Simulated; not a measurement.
# Mn3B4: one candidate of a structure search, part 2 of 3

Aim: relax a trial structure of Mn3B4 and see where it ends.

DFT PBE, scalar-relativistic, plane waves, PAW. Earlier steps stand in the parts before.

**3. Coarse relaxation**

Input file input.yaml:

```yaml
crystal:
  lattice:
    - [4.74070809, 0.0, 0.0]
    - [-2.37035405, 4.10557364, 0.0]
    - [0.0, 0.0, 3.68886832]
  atoms:
    - { symbol: Mn, position: [0.5, 0.0, 0.0], spin: 4.0 }
    - { symbol: Mn, position: [0.0, 0.5, 0.0], spin: 4.0 }
    - { symbol: Mn, position: [0.5, 0.5, 0.0], spin: 4.0 }
    - { symbol: B, position: [0.0, 0.0, 0.69809134] }
    - { symbol: B, position: [0.0, 0.0, 0.30190866] }
    - { symbol: B, position: [0.33333333, 0.66666667, 0.0] }
    - { symbol: B, position: [0.66666667, 0.33333333, 0.0] }
basis:
  ecutwfc: 420
kpoints:
  mp_grid: { grid: [6, 6, 6] }
hamiltonian:
  xc: pbe
scf:
  occupations: { method: gaussian, width: 0.1 }
  lower_state_search: "off"
output:
  forces: true
  stress: true
  eigenvalues: true
  populations: true
magnetization:
  spin_polarized: true
relax:
  adjacent_minimum: "off"
  f_tol: 0.04
  max_steps: 70
  cell: { stress_tol: 0.4 }
```

Started as:

```
dft run input.yaml --threads 1 --pin off --max-ram 2560MiB --backend cpu --events-out ev --progress --plain --runs-dir out
```

Log:

```text
Warning: RAYON_NUM_THREADS=1 ignored (pool sized by the plan → 1); use --threads N
Engine: dft, aarch64-unknown-linux-gnu
Pseudopotentials: kind: paw
Pseudopotential: Mn, paw, valence charge 15, recommended cutoff 420 eV (normal), Mn.paw
Pseudopotential: B, paw, valence charge 3, recommended cutoff 420 eV (normal), B.paw
Functional definition: PBE
  parameter kappa = 0.804
  parameter beta = 0.06672455060314922
  exchange = pbe_x(kappa = kappa, mu = beta*pi^2/3)
  correlation = pbe_c(beta = beta)
Crystal: 7 atoms, lattice volume = 71.798 Å³
Basis set: ecut = 420 eV, 1363 PW (Γ), exchange–correlation on 64×64×50 points (8 copies of the dense FFT grid, shifted against one another)
Bands: 42, of which v1, the nominal top of the filled ones, is band 29 counted from 1 (28 counted from 0)
Symmetry: 24 space group operations
Space group: P6/mmm (ITA 191), of the structure as read, at distance tolerance 4.2e-5 Å
Magnetic group: BNS 191.233 (UNI 1463), of the structure as read, at distance tolerance 4.2e-5 Å
k-points: 28 of 216
Non-local potential: Mn, projectors of the file, l = 0: 3, l = 1: 2, l = 2: 3, l = 3: 1
Non-local potential: B, projectors of the file, l = 0: 2, l = 1: 2, l = 2: 1
PAW form: soft (Blöchl's): semilocal exchange-correlation on the pseudo side does not see the compensation charge
PAW one-centre angular grid: Mn, 590 points (default); XC on 64 Gauss nodes
PAW one-centre angular grid: B, 110 points (default); XC on 64 Gauss nodes
Initial density: superposition of atomic densities (chi_scale 0.1, normalization cell)
Starting moments: Σ|m| = 12 μB on 3 of 7 sites
Initial wavefunctions: pseudopotential atomic-orbital guess
Functional: x = pbe(κ = 0.804, μ = 0.2195149727645171), c = pbe(β = 0.06672455060314922)
SCF iter   1: F=—  HF=-12295.159476 eV  |F-HF|=—  |Δ(HF+E_count)|=         —  Δρ=2.01e-1 (↑1.06e-1 ↓2.01e-1)  dr2=5.35e1  dr2_m=1.01e1  M=6.310 μB ∫|m|=6.974 μB  β_m=0.30  ethr=3.10e-3  ⟨swp⟩=6.7  Hψ=9678  notcnv=0
preconditioner: auto → Kerker (q_TF=auto, 2.625 Å⁻¹)  [metal: Δε(μ)=0.046 eV  Ē_g=9.821 eV  σ=0.100 eV  W_gap=0.25  n_scr=20 (ndim 8)  ℏωp=25.2 eV  f_vac=0.000  D(μ)=2.30/eV (n_scr^D=20)]
spin=Collinear: Kerker preconditioning applied to the charge; magnetization (m = ρ↑ − ρ↓) channel mixes plain (no charge-response kernel on spin).
SCF iter   2: F=—  HF=-12287.592263 eV  |F-HF|=—  |Δ(HF+E_count)|=    7.57e0  Δρ=1.49e-1 (↑1.12e-1 ↓1.49e-1)  dr2=2.09e1  dr2_m=8.64e0  M=6.292 μB ∫|m|=7.207 μB  β_m=0.30  ethr=3.10e-3  ⟨swp⟩=3.2  Hψ=4821  notcnv=0  defer=234
Mixer restart at iter 2: flushing history
spin-set hold released at iteration 2 (the charge has settled, or the pull on large starting moments outlasts its swing): the magnetisation degrees of freedom join the quasi-Newton model from the next iteration; the mixer history was flushed
SCF iter   3: F=—  HF=-12285.361392 eV  |F-HF|=—  |Δ(HF+E_count)|=    2.23e0  Δρ=1.09e-1 (↑8.59e-2 ↓1.09e-1)  dr2=1.01e1  dr2_m=5.01e0  M=6.001 μB ∫|m|=6.982 μB  β_m=0.65  ethr=3.10e-3  ⟨swp⟩=3.1  Hψ=4451  notcnv=0  defer=237
SCF iter   4: F=—  HF=-12283.525876 eV  |F-HF|=—  |Δ(HF+E_count)|=    1.84e0  Δρ=2.76e-2 (↑1.32e-2 ↓2.76e-2)  dr2=4.28e-1  dr2_m=2.34e-1  M=5.009 μB ∫|m|=5.874 μB  β_m=0.82  ethr=3.10e-3  ⟨swp⟩=3.9  Hψ=5433  notcnv=0  defer=240
SCF iter   5: F=—  HF=-12283.811748 eV  |F-HF|=—  |Δ(HF+E_count)|=   2.86e-1  Δρ=5.04e-2 (↑5.04e-2 ↓1.14e-2)  dr2=1.84e0  dr2_m=3.46e-1  M=4.118 μB ∫|m|=4.895 μB  β_m=0.67  ethr=7.51e-4  ⟨swp⟩=3.6  Hψ=5333  notcnv=0  defer=245  recentre
SCF iter   6: F=—  HF=-12283.630838 eV  |F-HF|=—  |Δ(HF+E_count)|=   1.81e-1  Δρ=1.51e-2 (↑1.51e-2 ↓7.36e-3)  dr2=6.78e-2  dr2_m=7.15e-2  M=3.978 μB ∫|m|=4.649 μB  β_m=0.83  ethr=7.51e-4  ⟨swp⟩=3.1  Hψ=4499  notcnv=0  defer=245
SCF iter   7: F=—  HF=-12283.676468 eV  |F-HF|=—  |Δ(HF+E_count)|=   4.56e-2  Δρ=6.15e-3 (↑6.15e-3 ↓3.25e-3)  dr2=1.56e-2  dr2_m=1.22e-2  M=3.618 μB ∫|m|=4.129 μB  β_m=0.92  ethr=1.19e-4  ⟨swp⟩=2.7  Hψ=4285  notcnv=0  defer=244
SCF iter   8: F=—  HF=-12283.684320 eV  |F-HF|=—  |Δ(HF+E_count)|=   7.85e-3  Δρ=3.84e-3 (↑1.30e-3 ↓3.84e-3)  dr2=1.33e-2  dr2_m=1.65e-3  M=3.429 μB ∫|m|=3.854 μB  β_m=0.96  ethr=2.73e-5  ⟨swp⟩=2.7  Hψ=4389  notcnv=0  defer=244
SCF iter   9: F=—  HF=-12283.685130 eV  |F-HF|=—  |Δ(HF+E_count)|=   8.10e-4  Δρ=1.86e-3 (↑1.86e-3 ↓9.60e-4)  dr2=4.51e-3  dr2_m=3.19e-4  M=3.262 μB ∫|m|=3.644 μB  β_m=0.98  ethr=2.33e-5  ⟨swp⟩=2.2  Hψ=3419  notcnv=0  defer=244
SCF iter  10: F=—  HF=-12283.685586 eV  |F-HF|=—  |Δ(HF+E_count)|=   4.56e-4  Δρ=1.76e-3 (↑1.76e-3 ↓7.06e-4)  dr2=3.65e-3  dr2_m=2.71e-4  M=3.252 μB ∫|m|=3.637 μB  β_m=0.99  ethr=7.92e-6  ⟨swp⟩=1.1  Hψ=2117  notcnv=0  defer=244
SCF iter  11: F=—  HF=-12283.685226 eV  |F-HF|=—  |Δ(HF+E_count)|=   3.60e-4  Δρ=3.93e-4 (↑3.93e-4 ↓2.62e-4)  dr2=3.60e-5  dr2_m=6.13e-5  M=3.229 μB ∫|m|=3.611 μB  β_m=0.99  ethr=6.40e-6  ⟨swp⟩=2.1  Hψ=2818  notcnv=0  defer=244
SCF iter  12: F=—  HF=-12283.685158 eV  |F-HF|=—  |Δ(HF+E_count)|=   6.85e-5  Δρ=1.45e-4 (↑8.74e-5 ↓1.45e-4)  dr2=4.15e-6  dr2_m=6.95e-6  M=3.203 μB ∫|m|=3.581 μB  β_m=0.97  ethr=6.32e-8  ⟨swp⟩=2.6  Hψ=3929  notcnv=0  defer=244
SCF iter  13: F=—  HF=-12283.685163 eV  |F-HF|=—  |Δ(HF+E_count)|=   5.40e-6  Δρ=4.97e-5 (↑4.97e-5 ↓4.36e-5)  dr2=1.99e-6  dr2_m=4.98e-7  M=3.193 μB ∫|m|=3.569 μB  β_m=0.98  ethr=7.28e-9  ⟨swp⟩=2.6  Hψ=3837  notcnv=0  defer=244
SCF iter  14: F=—  HF=-12283.685164 eV  |F-HF|=—  |Δ(HF+E_count)|=   7.36e-7  Δρ=1.65e-5 (↑1.09e-5 ↓1.65e-5)  dr2=3.71e-7  dr2_m=2.06e-8  M=3.192 μB ∫|m|=3.569 μB  β_m=0.99  ethr=3.50e-9  ⟨swp⟩=2.2  Hψ=3152  notcnv=0  defer=244
SCF iter  15: F=-12283.685164 eV  HF=-12283.685164 eV  |F-HF|=3.26e-9  |Δ(HF+E_count)|=   6.11e-9  Δρ=2.32e-6 (↑2.11e-6 ↓2.32e-6)  dr2=4.02e-9  dr2_m=2.21e-9  M=3.191 μB ∫|m|=3.568 μB  ethr=1.75e-10  ⟨swp⟩=13.2  Hψ=12980  notcnv=0
SCF 1 converged in 15 iterations: F = -12283.685164 eV  dr2 = 4.02e-9
relax step   1: F+E_penalty+E_count = -12283.68516367 eV  Δ(F+E_penalty+E_count) = +0.000e0 eV  max|allowed force component| = 7.721e0 eV/Å  Δτ_max = 0.0000 Å  P = +132.983 GPa  Ω = 71.798 Å³  (15 SCF iters, dr2 threshold 1.00e-7 eV, accepted)
[... from here on, the SCF cycles and remarks between the steps are left out ...]
relax step   2: F+E_penalty+E_count = -12292.01997639 eV  Δ(F+E_penalty+E_count) = -8.335e0 eV  max|allowed force component| = 4.665e0 eV/Å  Δτ_max = 0.0583 Å  P = +92.720 GPa  Ω = 78.082 Å³  energy of the carried Pulay correction = -1.051e-2 eV  (19 SCF iters, dr2 threshold 7.00e-7 eV, accepted)
relax step   3: F+E_penalty+E_count = -12297.91673342 eV  Δ(F+E_penalty+E_count) = -5.897e0 eV  max|allowed force component| = 2.948e0 eV/Å  Δτ_max = 0.0446 Å  P = +58.337 GPa  Ω = 84.741 Å³  energy of the carried Pulay correction = -2.074e-2 eV  (9 SCF iters, dr2 threshold 7.00e-7 eV, accepted)
relax step   4: F+E_penalty+E_count = -12302.14544985 eV  Δ(F+E_penalty+E_count) = -4.229e0 eV  max|allowed force component| = 1.949e0 eV/Å  Δτ_max = 0.0458 Å  P = +36.790 GPa  Ω = 90.418 Å³  energy of the carried Pulay correction = -2.880e-2 eV  (11 SCF iters, dr2 threshold 7.00e-7 eV, accepted)
relax step   5: F+E_penalty+E_count = -12305.25862148 eV  Δ(F+E_penalty+E_count) = -3.113e0 eV  max|allowed force component| = 7.560e-1 eV/Å  Δτ_max = 0.0457 Å  P = +22.299 GPa  Ω = 94.466 Å³  energy of the carried Pulay correction = -3.421e-2 eV  (10 SCF iters, dr2 threshold 7.00e-7 eV, accepted)
relax step   6: F+E_penalty+E_count = -12307.13820458 eV  Δ(F+E_penalty+E_count) = -1.880e0 eV  max|allowed force component| = 8.134e-1 eV/Å  Δτ_max = 0.0234 Å  P = +11.280 GPa  Ω = 97.333 Å³  energy of the carried Pulay correction = -3.790e-2 eV  (10 SCF iters, dr2 threshold 7.00e-7 eV, accepted)
relax step   7: F+E_penalty+E_count = -12307.67227656 eV  Δ(F+E_penalty+E_count) = -5.341e-1 eV  max|allowed force component| = 1.259e-1 eV/Å  Δτ_max = 0.0145 Å  P = -2.108 GPa  Ω = 102.091 Å³  energy of the carried Pulay correction = -4.375e-2 eV  (11 SCF iters, dr2 threshold 7.00e-7 eV, accepted)
relax step   8: F+E_penalty+E_count = -12307.68013337 eV  Δ(F+E_penalty+E_count) = -7.857e-3 eV  max|allowed force component| = 2.423e-1 eV/Å  Δτ_max = 0.0051 Å  P = +0.979 GPa  Ω = 99.889 Å³  energy of the carried Pulay correction = -4.108e-2 eV  (9 SCF iters, dr2 threshold 7.00e-7 eV, accepted)
relax step   9: F+E_penalty+E_count = -12307.68305272 eV  Δ(F+E_penalty+E_count) = -2.919e-3 eV  max|allowed force component| = 1.355e-1 eV/Å  Δτ_max = 0.0046 Å  P = +0.054 GPa  Ω = 100.628 Å³  energy of the carried Pulay correction = -4.198e-2 eV  (9 SCF iters, dr2 threshold 7.00e-7 eV, accepted)
relax step  10: F+E_penalty+E_count = -12307.68318672 eV  Δ(F+E_penalty+E_count) = -1.340e-4 eV  max|allowed force component| = 1.374e-2 eV/Å  Δτ_max = 0.0016 Å  P = -0.009 GPa  Ω = 100.703 Å³  energy of the carried Pulay correction = -4.207e-2 eV  (5 SCF iters, dr2 threshold 7.00e-7 eV, accepted)
relax step  11: F+E_penalty+E_count = -12308.84725134 eV  Δ(F+E_penalty+E_count) = -1.164e0 eV  max|allowed force component| = 4.431e-2 eV/Å  Δτ_max = 0.0000 Å  P = +12.087 GPa  Ω = 100.703 Å³  stress off target by 1.73e1 GPa  SCF on the basis re-selected at this cell (its energy is not comparable with the rows above)  (9 SCF iters)
relax step  12: F+E_penalty+E_count = -12309.34408385 eV  Δ(F+E_penalty+E_count) = -4.968e-1 eV  max|allowed force component| = 3.900e-2 eV/Å  Δτ_max = 0.0011 Å  P = +6.040 GPa  Ω = 106.671 Å³  energy of the carried Pulay correction = -5.194e-3 eV  (11 SCF iters, dr2 threshold 7.00e-7 eV, accepted)
relax step  13: F+E_penalty+E_count = -12309.58854623 eV  Δ(F+E_penalty+E_count) = -2.445e-1 eV  max|allowed force component| = 9.688e-2 eV/Å  Δτ_max = 0.0030 Å  P = +2.215 GPa  Ω = 113.094 Å³  energy of the carried Pulay correction = -1.374e-2 eV  (8 SCF iters, dr2 threshold 7.00e-7 eV, accepted)
relax step  14: F+E_penalty+E_count = -12309.65948430 eV  Δ(F+E_penalty+E_count) = -7.094e-2 eV  max|allowed force component| = 1.049e-3 eV/Å  Δτ_max = 0.0031 Å  P = -0.980 GPa  Ω = 120.059 Å³  energy of the carried Pulay correction = -2.404e-2 eV  (9 SCF iters, dr2 threshold 7.00e-7 eV, accepted)
relax step  15: F+E_penalty+E_count = -12309.66783182 eV  Δ(F+E_penalty+E_count) = -8.348e-3 eV  max|allowed force component| = 6.304e-2 eV/Å  Δτ_max = 0.0005 Å  P = +0.058 GPa  Ω = 118.107 Å³  energy of the carried Pulay correction = -2.125e-2 eV  (8 SCF iters, dr2 threshold 7.00e-7 eV, accepted)
relax step  16: F+E_penalty+E_count = -12309.66777093 eV  Δ(F+E_penalty+E_count) = +6.089e-5 eV  max|allowed force component| = 1.990e-2 eV/Å  Δτ_max = 0.0003 Å  P = -0.007 GPa  Ω = 118.258 Å³  energy of the carried Pulay correction = -2.147e-2 eV  (6 SCF iters, dr2 threshold 2.48e-7 eV, accepted)
relax step  17: F+E_penalty+E_count = -12309.70306298 eV  Δ(F+E_penalty+E_count) = -3.529e-2 eV  max|allowed force component| = 2.039e-2 eV/Å  Δτ_max = 0.0000 Å  P = +0.263 GPa  Ω = 118.258 Å³  stress off target by 4.13e-1 GPa  SCF on the basis re-selected at this cell (its energy is not comparable with the rows above)  (7 SCF iters)
relax step  18: F+E_penalty+E_count = -12309.70361279 eV  Δ(F+E_penalty+E_count) = -5.498e-4 eV  max|allowed force component| = 3.308e-2 eV/Å  Δτ_max = 0.0002 Å  P = +0.009 GPa  Ω = 118.826 Å³  energy of the carried Pulay correction = -3.230e-4 eV  (6 SCF iters, dr2 threshold 4.27e-7 eV, accepted)
relax step  19: F+E_penalty+E_count = -12309.70394643 eV  Δ(F+E_penalty+E_count) = -3.336e-4 eV  max|allowed force component| = 3.309e-2 eV/Å  Δτ_max = 0.0000 Å  P = +0.008 GPa  Ω = 118.826 Å³  stress off target by 1.51e-2 GPa  SCF on the basis re-selected at this cell (its energy is not comparable with the rows above)  (5 SCF iters)
basis re-selected at this cell: Δ(F+E_penalty+E_count) = -3.336e-4 eV, ΔP = -0.001 GPa vs the last step (what re-selecting the basis moved, of the pressure what is left beyond the Pulay correction that the steps carried, after the strain that the cell walked since its last selection, with what the two solves' SCF thresholds leave and, on support functions, any second-order correction that the steps lacked; it is no measure of the basis error at this ecutwfc). This SCF's stress stands 1.51e-2 GPa from its target on what of the cell is left free (relax.cell.stress_tol is 4.00e-1 GPa) and its largest allowed force component is 3.31e-2 eV/Å (relax.f_tol is 4.00e-2 eV/Å): within both. The SCF that opened basis_selection 3 on the relax_step rows held site moments apart from the step before it or from the last such SCF, and the relaxation stands in the state that it held: that need not be the state that the run set out in. Its row bears moments_apart
SCF converged after 5 iterations
Magnetization: 9.7384 μB (33.3692 up, 23.6308 down)
Absolute magnetization: 11.6777 μB (∫|ρ↑−ρ↓|, with the PAW one-centre terms)
Spin contamination: 0.6842 ħ² per cell (⟨S²⟩ above its minimum at these occupations)
Per-site moments (μB) at R_I (Å): [(2.8879065053457045, 0.8013643557303858), (2.8879065053457005, 0.8013643557303856), (2.887906505345702, 0.8013643557303853), (-0.013699569534741867, 0.6233040122582536), (-0.01369956953474184, 0.6233040122582536), (-0.2507543956039635, 0.8013643557303857), (-0.2507543956039632, 0.8013643557303853)]
Free energy (F): -12309.703946 eV
Harris-Foulkes:  -12309.703946 eV  (|F-HF|=1.87e-10)
Internal energy: -12309.690232 eV  (E = F + TS)
E sigma→0 (E₀):  -12309.697089 eV
Entropy (-TS):   -0.013714 eV (-1.959 meV/atom)
Fermi energy:    5.871010 eV
--- Per-component energies (eV) ---
  E_band       = -1098.055927
  E_kinetic    = 1080.654666
  E_local      = -8592.316328  (includes V_loc(G=0)·N_el)
  E_nonlocal   = 798.525344
  E_hartree    = 3554.583343
  E_xc         = -454.505374
  E_vxc        = -568.395622  (∫ρ·V_xc dr)
  E_paw        = -4226.687004  (= ΣΔE_a)
  E_vpaw       = -925.690737  (= ΣTr[D̂ρ^β])
  E_aug_tail   = -0.000038  (compensation charges beyond the density's cutoff)
  E_ewald      = -4469.944840
  E_smearing   = -0.013714  (= −TS)
  E_closure    = -0.000000  (closes the sum)
  Σ components = -12309.703946   (vs F -12309.703946, Δ=0.00e0)
--- Forces (eV/Å), atoms counted from 1 ---
  atom   1  Mn    -0.00000000     0.00000000    -0.00000000
  atom   2  Mn     0.00000000     0.00000000    -0.00000000
  atom   3  Mn    -0.00000000    -0.00000000     0.00000000
  atom   4  B     -0.00000000    -0.00000000     0.03309302
  atom   5  B      0.00000000     0.00000000    -0.03309302
  atom   6  B      0.00000000    -0.00000000    -0.00000000
  atom   7  B     -0.00000000     0.00000000     0.00000000
  max |Σ_I F_I| component: 9.25e-17 eV/Å
--- Stress (GPa, compression-positive) ---
        0.015097      -0.000000       0.000000
       -0.000000       0.015097      -0.000000
        0.000000      -0.000000      -0.006748
  P = ⅓ Tr σ = 0.0078 GPa (0.078 kbar)
--- Band table (eV; the first three rows and the last of 56) ---
  k-point 0 ↑: bands = ["-74.8761", "-74.8749", "-74.8749", "-43.8076", "-43.8076", "-43.8013", "-43.6821", "-43.6805", "-43.6805", "-43.4059", "-43.3886", "-43.3886", "-3.1724", "-1.8909", "0.2738", "1.6441", "1.6441", "2.8545", "3.0282", "3.1840", "3.1840", "3.1915", "3.1915", "3.4904", "3.7037", "3.7037", "3.8726", "4.0791", "4.0791", "4.2277", "4.2850", "4.2850", "4.4948", "5.3688", "5.3688", "6.5382", "6.5382", "10.1677", "12.3522", "12.3522", "12.3723", "12.3863"]
[... 3 lines left out ...]
--- Relaxed structure (16 steps of the walk, 16 accepted, 3 SCFs on fresh bases) ---
  F+E_penalty+E_count = -12309.70394643 eV   max|allowed force component| = 3.309e-2 eV/Å   (the final SCF, on the basis selected at the relaxed cell)
  cell:  # Å, volume = 118.8262 Å³
    - [6.729715294544133, 4.097914060658413e-9, 0.0]
    - [-3.3648576508209644, 5.828104403262938, 0.0]
    - [0.0, 0.0, 3.0296211688713544]
  atoms:
    - { symbol: Mn, position: [0.49999999999999994, 0.0, 0.0] }
    - { symbol: Mn, position: [-5.551115123125783e-17, 0.49999999999999994, 0.0] }
    - { symbol: Mn, position: [0.5, 0.49999999999999994, 0.0] }
    - { symbol: B, position: [5.0573428025201134e-33, -1.986232574906069e-33, 0.7506222815508157] }
    - { symbol: B, position: [1.1497812063164663e-33, 4.647626422633775e-33, 0.24937771844918424] }
    - { symbol: B, position: [0.3333333333333333, 0.6666666666666666, 0.0] }
    - { symbol: B, position: [0.6666666666666666, 0.33333333333333337, 0.0] }
--- Löwdin populations: 7 sites ---
  site symbol       q [e]    m [muB]
     0     Mn     14.1945     3.6728
     1     Mn     14.1945     3.6728
     2     Mn     14.1945     3.6728
     3      B      3.2456    -0.0834
     4      B      3.2456    -0.0834
     5      B      3.8559    -0.5797
     6      B      3.8559    -0.5797
  spilling = 0.003746 (of n_electrons = 57.000000)
```

Wall time 9 min (1 thread of Arm Neoverse N1, shared host); peak memory 0.52 GiB.

Relaxation path:

| step | E - E(step 1) (eV/cell) | largest force component (eV/Å) | pressure (GPa) | volume (Å³) |
| --- | --- | --- | --- | --- |
| 1 | 0.0000 | 7.7212 | 132.98 | 71.80 |
| 2 | -8.3348 | 4.6653 | 92.72 | 78.08 |
| 3 | -14.2316 | 2.9477 | 58.34 | 84.74 |
| 4 | -18.4603 | 1.9489 | 36.79 | 90.42 |
| 5 | -21.5735 | 0.7560 | 22.30 | 94.47 |
| 6 | -23.4530 | 0.8134 | 11.28 | 97.33 |
| 7 | -23.9871 | 0.1259 | -2.11 | 102.09 |
| 8 | -23.9950 | 0.2423 | 0.98 | 99.89 |
| 9 | -23.9979 | 0.1355 | 0.05 | 100.63 |
| 10 | -23.9980 | 0.0137 | -0.01 | 100.70 |
| 11 | -25.1621 | 0.0443 | 12.09 | 100.70 |
| 12 | -25.6589 | 0.0390 | 6.04 | 106.67 |
| 13 | -25.9034 | 0.0969 | 2.21 | 113.09 |
| 14 | -25.9743 | 0.0010 | -0.98 | 120.06 |
| 15 | -25.9827 | 0.0630 | 0.06 | 118.11 |
| 16 | -25.9826 | 0.0199 | -0.01 | 118.26 |
| 17 | -26.0179 | 0.0204 | 0.26 | 118.26 |
| 18 | -26.0184 | 0.0331 | 0.01 | 118.83 |
| 19 | -26.0188 | 0.0331 | 0.01 | 118.83 |

Step 1 is the start. Steps 11, 17, 19 each repeat the geometry before them on a plane-wave basis chosen anew, so the energy can jump there without any move.

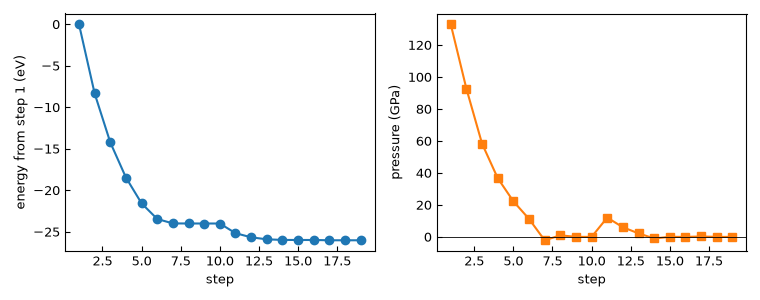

Energy and pressure along the relaxation.

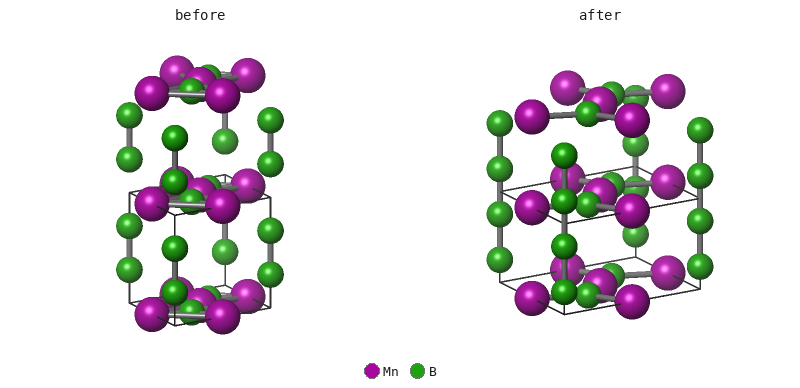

The structure before (left) and after (right) the relaxation, drawn at the same scale.

|  | before | after | change |
| --- | --- | --- | --- |
| a (Å) | 4.741 | 6.730 | +42.0 % |
| b (Å) | 4.741 | 6.730 | +42.0 % |
| c (Å) | 3.689 | 3.030 | -17.9 % |
| volume (Å³/atom) | 10.26 | 16.98 | +65.5 % |
| shortest distance (Å) | 1.369 | 1.511 | +10.4 % |
| space group (0.01 Å) | P6/mmm | P6/mmm | same |

The run keeps the 24 symmetry operations of the start, so it could not have lowered the symmetry.

Per atom:

| atom | moment in the atom's sphere (μB) | Löwdin electrons |
| --- | --- | --- |
| Mn1 | 2.89 | 14.19 |
| Mn2 | 2.89 | 14.19 |
| Mn3 | 2.89 | 14.19 |
| B4 | -0.01 | 3.25 |
| B5 | -0.01 | 3.25 |
| B6 | -0.25 | 3.86 |
| B7 | -0.25 | 3.86 |

The Löwdin counts miss 0.21 of the 57 electrons, which the atomic orbitals do not span, so they are no charges.

(Continued in part 3 of 3.)
